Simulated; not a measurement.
# Cu2Hg: one candidate of a structure search, part 2 of 2

The task: take a trial cell of Cu2Hg to zero force and stress.

DFT PBE, scalar-relativistic, plane waves, PAW. Earlier steps stand in the parts before.

**4. Full relaxation**

The end of the coarse run is made exact in the group found at a tolerance of 0.06 Å and reduced to its primitive cell.

Input file input.yaml:

```yaml
crystal:
  lattice:
    - [2.8262243169, 0.0, 0.0]
    - [0.0, 2.8262243169, 0.0]
    - [0.0, 0.0, 6.4177434836]
  atoms:
    - { symbol: Cu, position: [0.5, 0.5, 0.3157241129] }
    - { symbol: Cu, position: [0.5, 0.5, 0.6842758871] }
    - { symbol: Hg, position: [0.0, 0.0, 0.0] }
basis:
  ecutwfc: 420
kpoints:
  mp_grid: { grid: [16, 16, 8] }
hamiltonian:
  xc: pbe
scf:
  occupations: { method: gaussian, width: 0.1 }
output:
  forces: true
  stress: true
  eigenvalues: true
relax:
  adjacent_minimum: "off"
  f_tol: 0.01
  max_steps: 80
  cell: { stress_tol: 0.05 }
```

The run is started by

```
$ dft run input.yaml --threads 1 --pin off --max-ram 2560MiB --backend cpu --events-out ev --progress --plain --runs-dir out
```

The log of the run:

```text
Warning: RAYON_NUM_THREADS=1 ignored (pool sized by the plan → 1); use --threads N
[... 9 set-up lines as earlier in the session ...]
Crystal: 3 atoms, lattice volume = 51.262 Å³
Basis set: ecut = 420 eV, 1001 PW (Γ), exchange–correlation on 40×40×90 points (8 copies of the dense FFT grid, shifted against one another)
Bands: 35, of which v1, the nominal top of the filled ones, is band 29 counted from 1 (28 counted from 0)
[... 2 set-up lines as earlier in the session ...]
k-points: 225 of 2048
[... 8 set-up lines as earlier in the session ...]
SCF iter   1: F=—  HF=-27062.416849 eV  |F-HF|=—  |Δ(HF+E_count)|=         —  Δρ=3.02e-3  dr2=8.00e-3  ethr=1.77e-3  ⟨swp⟩=5.8  Hψ=27264  notcnv=0  defer=34
preconditioner: auto → LDOS  [metal: Δε(μ)=0.005 eV  Ē_g=10.100 eV  σ=0.100 eV  W_gap=0.03  n_scr=16 (ndim 8)  ℏωp=30.2 eV  f_vac=0.017  D(μ)=1.19/eV (n_scr^D=4)  β→1.0]
SCF iter   2: F=—  HF=-27062.417948 eV  |F-HF|=—  |Δ(HF+E_count)|=   1.10e-3  Δρ=3.81e-3  dr2=4.97e-3  ethr=1.38e-5  ⟨swp⟩=2.1  Hψ=13397  notcnv=0  defer=56
SCF iter   3: F=—  HF=-27062.416833 eV  |F-HF|=—  |Δ(HF+E_count)|=   1.11e-3  Δρ=1.24e-3  dr2=5.63e-4  ethr=8.57e-6  ⟨swp⟩=2.3  Hψ=11285  notcnv=0  defer=56
SCF iter   4: F=—  HF=-27062.416732 eV  |F-HF|=—  |Δ(HF+E_count)|=   1.02e-4  Δρ=1.87e-4  dr2=4.23e-5  ethr=9.70e-7  ⟨swp⟩=2.0  Hψ=9982  notcnv=0  defer=56
SCF iter   5: F=—  HF=-27062.416737 eV  |F-HF|=—  |Δ(HF+E_count)|=   5.07e-6  Δρ=5.47e-5  dr2=1.78e-6  ethr=7.30e-8  ⟨swp⟩=2.2  Hψ=10847  notcnv=0  defer=56
SCF iter   6: F=—  HF=-27062.416737 eV  |F-HF|=—  |Δ(HF+E_count)|=   1.88e-7  Δρ=2.91e-5  dr2=2.56e-7  ethr=3.07e-9  ⟨swp⟩=2.1  Hψ=10388  notcnv=0  defer=56
SCF iter   7: F=-27062.416737 eV  HF=-27062.416737 eV  |F-HF|=4.98e-10  |Δ(HF+E_count)|=   9.52e-9  Δρ=2.80e-6  dr2=2.18e-9  ethr=1.72e-10  ⟨swp⟩=7.5  Hψ=28978  notcnv=0
SCF 1 converged in 7 iterations: F = -27062.416737 eV  dr2 = 2.18e-9
relax step   1: F+E_penalty+E_count = -27062.41673696 eV  Δ(F+E_penalty+E_count) = +0.000e0 eV  max|allowed force component| = 7.756e-2 eV/Å  Δτ_max = 0.0000 Å  P = -0.232 GPa  Ω = 51.262 Å³  (7 SCF iters, dr2 threshold 1.00e-7 eV, accepted)
Crystal: 3 atoms, lattice volume = 50.932 Å³
[... 2 set-up lines as earlier in the session ...]
iter 1 solved again at ethr=1.49e-6 eV; its pass at ethr=3.10e-3 eV (dr2=8.62e-4 eV) is discarded
SCF iter   1: F=—  HF=-27062.418501 eV  |F-HF|=—  |Δ(HF+E_count)|=         —  Δρ=1.45e-3  dr2=8.20e-4  ethr=1.49e-6  ⟨swp⟩=2.0  Hψ=37975  notcnv=0
preconditioner: auto → LDOS  [metal: Δε(μ)=0.019 eV  Ē_g=10.142 eV  σ=0.100 eV  W_gap=0.11  n_scr=16 (ndim 8)  ℏωp=30.3 eV  f_vac=0.014  D(μ)=1.24/eV (n_scr^D=4)  β→1.0]
SCF iter   2: F=—  HF=-27062.419020 eV  |F-HF|=—  |Δ(HF+E_count)|=   5.19e-4  Δρ=3.35e-3  dr2=3.16e-3  ethr=1.41e-6  ⟨swp⟩=2.0  Hψ=14187  notcnv=0  recentre
SCF iter   3: F=—  HF=-27062.418339 eV  |F-HF|=—  |Δ(HF+E_count)|=   6.81e-4  Δρ=6.15e-4  dr2=1.38e-4  ethr=1.41e-6  ⟨swp⟩=2.0  Hψ=14182  notcnv=0
SCF iter   4: F=—  HF=-27062.418330 eV  |F-HF|=—  |Δ(HF+E_count)|=   8.67e-6  Δρ=6.79e-5  dr2=1.58e-6  ethr=2.37e-7  ⟨swp⟩=2.0  Hψ=10129  notcnv=0
SCF iter   5: F=—  HF=-27062.418331 eV  |F-HF|=—  |Δ(HF+E_count)|=   7.81e-7  Δρ=4.34e-5  dr2=5.98e-7  ethr=5.17e-10  ⟨swp⟩=5.1  Hψ=31101  notcnv=0
SCF iter   6: F=-27062.418331 eV  HF=-27062.418331 eV  |F-HF|=5.54e-8  |Δ(HF+E_count)|=   2.59e-8  Δρ=1.10e-5  dr2=5.07e-8  ethr=5.17e-10  ⟨swp⟩=4.6  Hψ=26556  notcnv=0
SCF 2 converged in 6 iterations: F = -27062.418331 eV  dr2 = 5.07e-8
relax step   2: F+E_penalty+E_count = -27062.41833081 eV  Δ(F+E_penalty+E_count) = -1.594e-3 eV  max|allowed force component| = 2.322e-2 eV/Å  Δτ_max = 0.0006 Å  P = +0.233 GPa  Ω = 50.932 Å³  energy of the carried Pulay correction = +1.575e-4 eV  (6 SCF iters, dr2 threshold 3.00e-7 eV, accepted)
Crystal: 3 atoms, lattice volume = 50.938 Å³
iter 1 solved again at ethr=3.72e-7 eV; its pass at ethr=3.10e-3 eV (dr2=2.16e-4 eV) is discarded
SCF iter   1: F=—  HF=-27062.419031 eV  |F-HF|=—  |Δ(HF+E_count)|=         —  Δρ=3.31e-4  dr2=5.70e-5  ethr=3.72e-7  ⟨swp⟩=2.4  Hψ=34679  notcnv=0
preconditioner: auto → LDOS  [metal: Δε(μ)=0.007 eV  Ē_g=10.149 eV  σ=0.100 eV  W_gap=0.04  n_scr=16 (ndim 8)  ℏωp=30.3 eV  f_vac=0.013  D(μ)=1.23/eV (n_scr^D=4)  β→1.0]
SCF iter   2: F=—  HF=-27062.419035 eV  |F-HF|=—  |Δ(HF+E_count)|=   3.78e-6  Δρ=1.52e-4  dr2=2.38e-5  ethr=9.83e-8  ⟨swp⟩=2.0  Hψ=11701  notcnv=0
SCF iter   3: F=—  HF=-27062.419028 eV  |F-HF|=—  |Δ(HF+E_count)|=   6.04e-6  Δρ=5.56e-5  dr2=1.38e-6  ethr=4.11e-8  ⟨swp⟩=2.0  Hψ=10558  notcnv=0
SCF iter   4: F=—  HF=-27062.419028 eV  |F-HF|=—  |Δ(HF+E_count)|=   2.50e-8  Δρ=6.21e-5  dr2=1.10e-6  ethr=5.17e-10  ⟨swp⟩=5.5  Hψ=33462  notcnv=0
SCF iter   5: F=-27062.419028 eV  HF=-27062.419028 eV  |F-HF|=1.78e-8  |Δ(HF+E_count)|=   2.33e-7  Δρ=1.01e-5  dr2=3.06e-8  ethr=5.17e-10  ⟨swp⟩=2.9  Hψ=26875  notcnv=0
SCF 3 converged in 5 iterations: F = -27062.419028 eV  dr2 = 3.06e-8
relax step   3: F+E_penalty+E_count = -27062.41902820 eV  Δ(F+E_penalty+E_count) = -6.974e-4 eV  max|allowed force component| = 1.968e-2 eV/Å  Δτ_max = 0.0001 Å  P = +0.157 GPa  Ω = 50.938 Å³  energy of the carried Pulay correction = +1.543e-4 eV  (5 SCF iters, dr2 threshold 3.00e-7 eV, accepted)
Crystal: 3 atoms, lattice volume = 50.942 Å³
Basis set: ecut = 420 eV, 1017 PW (Γ), exchange–correlation on 40×40×90 points (8 copies of the dense FFT grid, shifted against one another)
iter 1 solved again at ethr=1.65e-7 eV; its pass at ethr=3.10e-3 eV (dr2=9.59e-5 eV) is discarded
SCF iter   1: F=—  HF=-27062.419510 eV  |F-HF|=—  |Δ(HF+E_count)|=         —  Δρ=5.30e-4  dr2=9.14e-5  ethr=1.65e-7  ⟨swp⟩=2.8  Hψ=41071  notcnv=0
preconditioner: auto → LDOS  [metal: Δε(μ)=0.017 eV  Ē_g=10.142 eV  σ=0.100 eV  W_gap=0.10  n_scr=16 (ndim 8)  ℏωp=30.3 eV  f_vac=0.012  D(μ)=1.16/eV (n_scr^D=4)  β→1.0]
SCF iter   2: F=—  HF=-27062.419506 eV  |F-HF|=—  |Δ(HF+E_count)|=   3.58e-6  Δρ=4.04e-4  dr2=6.96e-5  ethr=1.58e-7  ⟨swp⟩=2.0  Hψ=13732  notcnv=0
SCF iter   3: F=—  HF=-27062.419497 eV  |F-HF|=—  |Δ(HF+E_count)|=   8.71e-6  Δρ=3.34e-4  dr2=3.27e-5  ethr=1.20e-7  ⟨swp⟩=2.1  Hψ=12765  notcnv=0
SCF iter   4: F=—  HF=-27062.419490 eV  |F-HF|=—  |Δ(HF+E_count)|=   7.48e-6  Δρ=3.05e-5  dr2=6.44e-7  ethr=5.63e-8  ⟨swp⟩=2.0  Hψ=10239  notcnv=0
SCF iter   5: F=-27062.419490 eV  HF=-27062.419490 eV  |F-HF|=2.16e-9  |Δ(HF+E_count)|=   6.63e-8  Δρ=1.00e-5  dr2=4.68e-8  ethr=5.09e-10  ⟨swp⟩=5.0  Hψ=30115  notcnv=0
SCF 4 converged in 5 iterations: F = -27062.419490 eV  dr2 = 4.68e-8
relax step   4: F+E_penalty+E_count = -27062.41948983 eV  Δ(F+E_penalty+E_count) = -4.616e-4 eV  max|allowed force component| = 2.786e-2 eV/Å  Δτ_max = 0.0044 Å  P = +0.048 GPa  Ω = 50.942 Å³  energy of the carried Pulay correction = +1.524e-4 eV  (5 SCF iters, dr2 threshold 2.95e-7 eV, accepted)
Crystal: 3 atoms, lattice volume = 50.901 Å³
iter 1 solved again at ethr=6.74e-7 eV; its pass at ethr=3.10e-3 eV (dr2=3.91e-4 eV) is discarded
SCF iter   1: F=—  HF=-27062.419757 eV  |F-HF|=—  |Δ(HF+E_count)|=         —  Δρ=7.96e-4  dr2=1.86e-4  ethr=6.74e-7  ⟨swp⟩=2.4  Hψ=35742  notcnv=0
preconditioner: auto → LDOS  [metal: Δε(μ)=0.025 eV  Ē_g=10.140 eV  σ=0.100 eV  W_gap=0.14  n_scr=16 (ndim 8)  ℏωp=30.3 eV  f_vac=0.012  D(μ)=1.11/eV (n_scr^D=4)  β→1.0]
SCF iter   2: F=—  HF=-27062.419755 eV  |F-HF|=—  |Δ(HF+E_count)|=   2.32e-6  Δρ=9.89e-4  dr2=2.86e-4  ethr=3.20e-7  ⟨swp⟩=2.0  Hψ=13907  notcnv=0
SCF iter   3: F=—  HF=-27062.419712 eV  |F-HF|=—  |Δ(HF+E_count)|=   4.31e-5  Δρ=5.68e-4  dr2=9.67e-5  ethr=3.20e-7  ⟨swp⟩=2.0  Hψ=13772  notcnv=0
SCF iter   4: F=—  HF=-27062.419702 eV  |F-HF|=—  |Δ(HF+E_count)|=   1.01e-5  Δρ=1.37e-4  dr2=5.64e-6  ethr=1.67e-7  ⟨swp⟩=2.0  Hψ=10022  notcnv=0
SCF iter   5: F=—  HF=-27062.419706 eV  |F-HF|=—  |Δ(HF+E_count)|=   3.98e-6  Δρ=2.17e-5  dr2=1.80e-7  ethr=9.72e-9  ⟨swp⟩=2.0  Hψ=10192  notcnv=0
SCF iter   6: F=-27062.419706 eV  HF=-27062.419706 eV  |F-HF|=5.17e-9  |Δ(HF+E_count)|=   1.24e-8  Δρ=3.79e-6  dr2=7.67e-9  ethr=8.36e-11  ⟨swp⟩=4.0  Hψ=27797  notcnv=0
SCF 5 converged in 6 iterations: F = -27062.419706 eV  dr2 = 7.67e-9
relax step   5: F+E_penalty+E_count = -27062.41970557 eV  Δ(F+E_penalty+E_count) = -2.157e-4 eV  max|allowed force component| = 7.133e-5 eV/Å  Δτ_max = 0.0074 Å  P = +0.016 GPa  Ω = 50.901 Å³  energy of the carried Pulay correction = +1.721e-4 eV  (6 SCF iters, dr2 threshold 4.85e-8 eV, accepted)
[... 1 set-up line as earlier in the session ...]
iter 1 solved again at ethr=2.31e-8 eV; its pass at ethr=3.10e-3 eV (dr2=1.34e-5 eV) is discarded
SCF iter   1: F=—  HF=-27062.419268 eV  |F-HF|=—  |Δ(HF+E_count)|=         —  Δρ=3.06e-4  dr2=1.11e-6  ethr=2.31e-8  ⟨swp⟩=3.1  Hψ=48798  notcnv=0
preconditioner: auto → LDOS  [metal: Δε(μ)=0.024 eV  Ē_g=10.143 eV  σ=0.100 eV  W_gap=0.14  n_scr=16 (ndim 8)  ℏωp=30.3 eV  f_vac=0.012  D(μ)=1.10/eV (n_scr^D=4)  β→1.0]
SCF iter   2: F=—  HF=-27062.419538 eV  |F-HF|=—  |Δ(HF+E_count)|=   2.70e-4  Δρ=4.30e-5  dr2=5.88e-7  ethr=1.91e-9  ⟨swp⟩=2.0  Hψ=10936  notcnv=0
SCF iter   3: F=—  HF=-27062.419538 eV  |F-HF|=—  |Δ(HF+E_count)|=   2.49e-7  Δρ=7.96e-5  dr2=1.78e-6  ethr=1.01e-9  ⟨swp⟩=2.0  Hψ=14185  notcnv=0  recentre
SCF iter   4: F=—  HF=-27062.419538 eV  |F-HF|=—  |Δ(HF+E_count)|=   3.92e-7  Δρ=3.08e-6  dr2=2.69e-9  ethr=1.01e-9  ⟨swp⟩=2.0  Hψ=13673  notcnv=0
SCF iter   5: F=—  HF=-27062.419538 eV  |F-HF|=—  |Δ(HF+E_count)|=   1.17e-8  Δρ=6.45e-7  dr2=1.28e-10  ethr=4.64e-12  ⟨swp⟩=2.0  Hψ=10603  notcnv=0
SCF iter   6: F=-27062.419538 eV  HF=-27062.419538 eV  |F-HF|=7.28e-12  |Δ(HF+E_count)|=  2.04e-10  Δρ=2.16e-7  dr2=1.77e-11  ethr=1.00e-12  ⟨swp⟩=5.5  Hψ=34363  notcnv=0
SCF 6 converged in 6 iterations: F = -27062.419538 eV  dr2 = 1.77e-11
relax step   6: F+E_penalty+E_count = -27062.41953777 eV  Δ(F+E_penalty+E_count) = +1.678e-4 eV  max|allowed force component| = 4.725e-5 eV/Å  Δτ_max = 0.0000 Å  P = +0.018 GPa  Ω = 50.901 Å³  stress off target by 2.88e-2 GPa  SCF on the basis re-selected at this cell (its energy is not comparable with the rows above)  (6 SCF iters)
basis re-selected at this cell: Δ(F+E_penalty+E_count) = +1.678e-4 eV, ΔP = +0.003 GPa vs the last step (what re-selecting the basis moved, of the pressure what is left beyond the Pulay correction that the steps carried, after the strain that the cell walked since its last selection, with what the two solves' SCF thresholds leave and, on support functions, any second-order correction that the steps lacked; it is no measure of the basis error at this ecutwfc). This SCF's stress stands 2.88e-2 GPa from its target on what of the cell is left free (relax.cell.stress_tol is 5.00e-2 GPa) and its largest allowed force component is 4.73e-5 eV/Å (relax.f_tol is 1.00e-2 eV/Å): within both
SCF converged after 6 iterations
Free energy (F): -27062.419538 eV
Harris-Foulkes:  -27062.419538 eV  (|F-HF|=7.28e-12)
Internal energy: -27062.414020 eV  (E = F + TS)
E sigma→0 (E₀):  -27062.416779 eV
Entropy (-TS):   -0.005517 eV (-1.839 meV/atom)
Fermi energy:    14.563231 eV
--- Per-component energies (eV) ---
  E_band       = -1198.280036
  E_kinetic    = 1202.646277
  E_local      = -11580.395681  (includes V_loc(G=0)·N_el)
  E_nonlocal   = 863.020324
  E_hartree    = 5085.603021
  E_xc         = -397.112984
  E_vxc        = -490.221517  (∫ρ·V_xc dr)
  E_paw        = -13280.589739  (= ΣΔE_a)
  E_vpaw       = -1364.536586  (= ΣTr[D̂ρ^β])
  E_aug_tail   = 0.001503  (compensation charges beyond the density's cutoff)
  E_ewald      = -8955.586742
  E_smearing   = -0.005517  (= −TS)
  E_closure    = 0.000000  (closes the sum)
  Σ components = -27062.419538   (vs F -27062.419538, Δ=0.00e0)
--- Forces (eV/Å), atoms counted from 1 ---
  atom   1  Cu     0.00000000     0.00000000    -0.00004725
  atom   2  Cu     0.00000000     0.00000000     0.00004725
  atom   3  Hg     0.00000000     0.00000000     0.00000000
  max |Σ_I F_I| component: 2.60e-18 eV/Å
--- Stress (GPa, compression-positive) ---
        0.028779       0.000000       0.000000
        0.000000       0.028779       0.000000
        0.000000       0.000000      -0.002531
  P = ⅓ Tr σ = 0.0183 GPa (0.183 kbar)
--- Band table (eV; the first three rows and the last of 225) ---
  k-point 0: bands = ["-101.0580", "-97.6812", "-97.6750", "-55.1378", "-55.0755", "-55.0378", "-55.0378", "-55.0323", "-55.0323", "-49.4650", "-49.4650", "-49.4611", "4.3496", "5.1608", "6.2714", "7.6517", "7.6517", "8.2356", "9.5968", "10.7700", "11.4028", "11.4541", "11.6048", "12.1574", "12.1574", "12.3970", "12.7183", "12.7670", "12.7670", "12.7686", "22.0504", "23.1956", "24.9988", "24.9988", "29.2863"]
  k-point 1: bands = ["-101.0580", "-97.6812", "-97.6751", "-55.1378", "-55.0755", "-55.0377", "-55.0377", "-55.0323", "-55.0323", "-49.4650", "-49.4650", "-49.4611", "4.3617", "5.1609", "6.2969", "7.6514", "7.6514", "8.2356", "9.2229", "11.1272", "11.3924", "11.4459", "11.6130", "12.1705", "12.1705", "12.5400", "12.7166", "12.7521", "12.7521", "12.7703", "20.8252", "24.5119", "25.0722", "25.0722", "29.2154"]
  k-point 2: bands = ["-101.0580", "-97.6812", "-97.6751", "-55.1379", "-55.0755", "-55.0377", "-55.0377", "-55.0323", "-55.0323", "-49.4650", "-49.4650", "-49.4611", "4.3915", "5.1610", "6.3693", "7.6507", "7.6507", "8.2356", "8.6512", "11.3681", "11.4290", "11.5452", "11.6302", "12.2052", "12.2052", "12.7129", "12.7131", "12.7131", "12.7739", "13.0540", "19.3063", "25.2770", "25.2770", "26.3100", "28.4176"]
  k-point 224: bands = ["-101.0495", "-97.6788", "-97.6726", "-55.1345", "-55.0727", "-55.0553", "-55.0553", "-55.0495", "-55.0495", "-49.5726", "-49.5726", "-49.4414", "5.2424", "6.2913", "6.2913", "7.5221", "9.1454", "11.1959", "11.5495", "11.7269", "11.7322", "11.7322", "11.9030", "11.9030", "12.9766", "13.0034", "13.0460", "16.4919", "16.4919", "17.8887", "18.3106", "18.3106", "18.9201", "20.7444", "21.2784"]
--- Relaxed structure (5 steps of the walk, 5 accepted, 1 SCFs on fresh bases) ---
  F+E_penalty+E_count = -27062.41953777 eV   max|allowed force component| = 4.725e-5 eV/Å   (the final SCF, on the basis selected at the relaxed cell)
  cell:  # Å, volume = 50.9011 Å³
    - [2.793295604848627, 1.4652618547715262e-34, 0.0]
    - [1.4652618547715262e-34, 2.793295604848627, 0.0]
    - [0.0, 0.0, 6.523691586407831]
  atoms:
    - { symbol: Cu, position: [0.5, 0.5, 0.31745950691119745] }
    - { symbol: Cu, position: [0.5, 0.5, 0.6825404930888024] }
    - { symbol: Hg, position: [2.3642538687656885e-52, 1.907704467593515e-36, -5.631274062065019e-21] }
```

It took 2.1 min on 1 thread of Arm Neoverse V1, shared host; peak memory 0.56 GiB.

Step by step:

```
step  energy from step 1 (eV/cell)  largest force component (eV/Å)  pressure (GPa)  volume (Å³)
   1                        0.0000                          0.0776           -0.23        51.26
   2                       -0.0016                          0.0232            0.23        50.93
   3                       -0.0023                          0.0197            0.16        50.94
   4                       -0.0028                          0.0279            0.05        50.94
   5                       -0.0030                          0.0001            0.02        50.90
   6                       -0.0028                          0.0000            0.02        50.90
```

Step 1 is the start. Step 6 repeats the geometry before it on a plane-wave basis chosen anew for that cell, so its energy need not be comparable with the rows above.

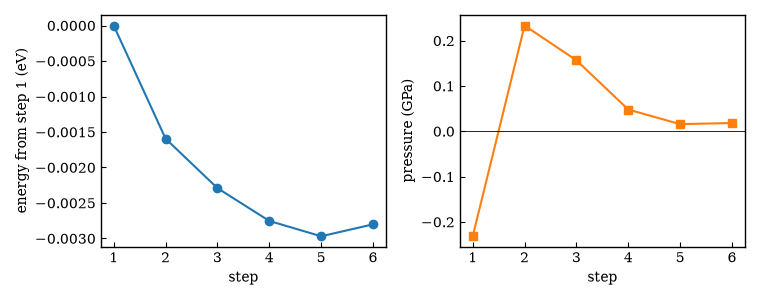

Energy and pressure along the relaxation.

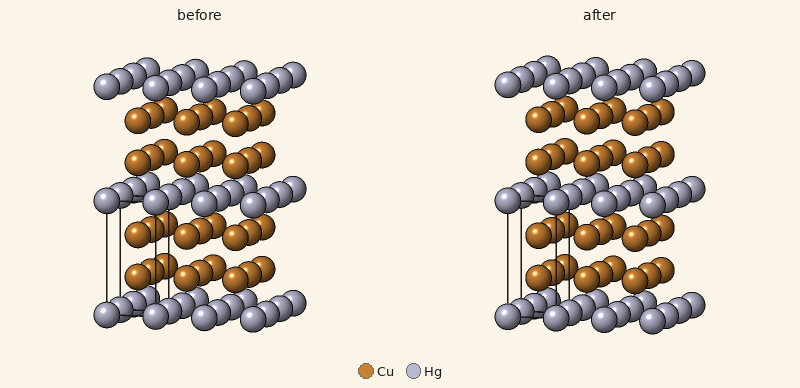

The structure before (left) and after (right) the relaxation, drawn at the same scale.

|  | before | after | change |
| --- | --- | --- | --- |
| a (Å) | 2.826 | 2.793 | -1.2 % |
| b (Å) | 2.826 | 2.793 | -1.2 % |
| c (Å) | 6.418 | 6.524 | +1.7 % |
| volume (Å³/atom) | 17.09 | 16.97 | -0.7 % |
| shortest distance (Å) | 2.365 | 2.382 | +0.7 % |
| space group (0.01 Å) | P4/mmm | P4/mmm | same |

Forces and stress were held to the start's 16 operations: a distortion of lower symmetry was not tested.

**5. A further run, with the input changed**

Input file input.yaml:

```yaml
crystal:
  lattice:
    - [2.7932956048, 0.0, 0.0]
    - [0.0, 2.7932956048, 0.0]
    - [0.0, 0.0, 6.5236915864]
  atoms:
    - { symbol: Cu, position: [0.5, 0.5, 0.3174595069] }
    - { symbol: Cu, position: [0.5, 0.5, 0.6825404931] }
    - { symbol: Hg, position: [0.0, 0.0, 0.0] }
basis:
  ecutwfc: "50 eV"
kpoints:
  mp_grid: { grid: [16, 16, 8] }
hamiltonian:
  xc: pbe
scf:
  occupations: { method: gaussian, width: 0.1 }
  max_iter: 100
output:
  forces: true
  eigenvalues: true
  stress: true
```

The run is started by

```
$ dft run input.yaml --threads 1 --pin off --max-ram 2560MiB --backend cpu --events-out ev --progress --plain --runs-dir out
```

The log of the run, shortened:

```text
Warning: basis.ecutwfc = 50 eV is below the records' recommended 420 eV, and the density's cutoff is lower with it unless basis.ecutrho_ratio is high enough to keep the records' density cutoff: compare with a run at a higher cutoff
Warning: RAYON_NUM_THREADS=1 ignored (pool sized by the plan → 1); use --threads N
[...]
[... 4 set-up lines as earlier in the session ...]
[...]
Crystal: 3 atoms, lattice volume = 50.901 Å³
Basis set: ecut = 50 eV, 39 PW (Γ), exchange–correlation on 16×16×32 points (8 copies of the dense FFT grid, shifted against one another)
Bands: 32, of which v1, the nominal top of the filled ones, is band 29 counted from 1 (28 counted from 0)
[... 2 set-up lines as earlier in the session ...]
k-points: 225 of 2048
[...]
SCF iter   1: F=—  HF=-25265.783979 eV  |F-HF|=—  |Δ(HF+E_count)|=         —  Δρ=3.25e0  dr2=3.79e3  ethr=1.77e-3  ⟨swp⟩=1.0  Hψ=9222  notcnv=0
[...]
SCF iter   7: F=-21786.880556 eV  HF=-21786.880556 eV  |F-HF|=5.66e-8  |Δ(HF+E_count)|=   6.27e-7  Δρ=8.93e-6  dr2=7.25e-8  ethr=1.72e-10  ⟨swp⟩=4.0  Hψ=30828  notcnv=0
the search or the solves at the SCF's close seem to have found levels that the self-consistency loop had missed (the run counts 1). By its estimate they hold under 1e-12 electrons; where the run keeps them, the occupations were computed again with them
[...]
SCF converged after 7 iterations
Free energy (F): -21786.880556 eV
[...]
E sigma→0 (E₀):  -21786.879581 eV
Entropy (-TS):   -0.001949 eV (-0.650 meV/atom)
Fermi energy:    42.817803 eV
[...]
--- Forces (eV/Å), atoms counted from 1 ---
  atom   1  Cu     0.00000000     0.00000000   -69.04992202
  atom   2  Cu     0.00000000     0.00000000    69.04992202
  atom   3  Hg    -0.00000000     0.00000000     0.00000000
[...]
--- Stress (GPa, compression-positive) ---
   -11446.021673       0.000000       0.000000
        0.000000  -11446.021673       0.000000
        0.000000       0.000000  -10844.634246
  P = ⅓ Tr σ = -11245.5592 GPa (-112455.592 kbar)
--- Band table (eV; the first three rows and the last of 225) ---
[...]
```

It took 3 s on 1 thread of Arm Neoverse V1, shared host; peak memory 0.3 GiB.

**6. Can this result be trusted?**

The program finished normally, with warnings (cutoff below recommended). It gives a pressure of -11246 GPa and a largest force of 69.0 eV/Å, far from the sound run.

Look at the input: basis.ecutwfc is 50 eV. The cutoff lies far under what these potentials need. The potentials' recommended cutoff is 420 eV.

To undo it: set basis.ecutwfc to 420.

| run | ending | energy change | pressure (GPa) | gap (eV) | force (eV/Å) | cycles | time |
| --- | --- | --- | --- | --- | --- | --- | --- |
| step 4 | converged | 0 | 0.0 | 0.00 | 0.00 | - | 2.1 min |
| altered | converged | +1758.51 eV/atom | -11245.6 | 0.00 | 69.05 | 7 | 3 s |

Changing the cutoff moves the energy by +1758.51 eV/atom, and the pressure goes from 0.0 to -11245.6 GPa and the largest force goes from 0.00 to 69.05 eV/Å. The lower cutoff gives the higher energy: the smaller basis describes the state less well. The log warns that the cutoff is under what these potentials recommend, so the shift is basis error.

**7. Summary of results**

The summary covers parts 1 to 2. Changes of volume or cell count from the first structure of part 1.

```
                              quantity                                                                      value
symmetry at the end (tolerance 0.05 Å)                                               space group P4/mmm (No. 123)
                     conventional cell  a = 2.793 Å, b = 2.793 Å, c = 6.524 Å, α = 90.00°, β = 90.00°, γ = 90.00°
                                volume                                                              16.97 Å³/atom
              energy over the elements                                                              +0.46 eV/atom
                       gap on the mesh                                                               none (metal)
```

In words: The space group P4/mmm (No. 123) is kept, and the volume per atom grows by 3.2 % from the first guess. With a positive formation energy it can't be a ground state. No finished test with a distortion of lower symmetry is shown, so the end may be a saddle point. The runs treat Hg without spin-orbit coupling.
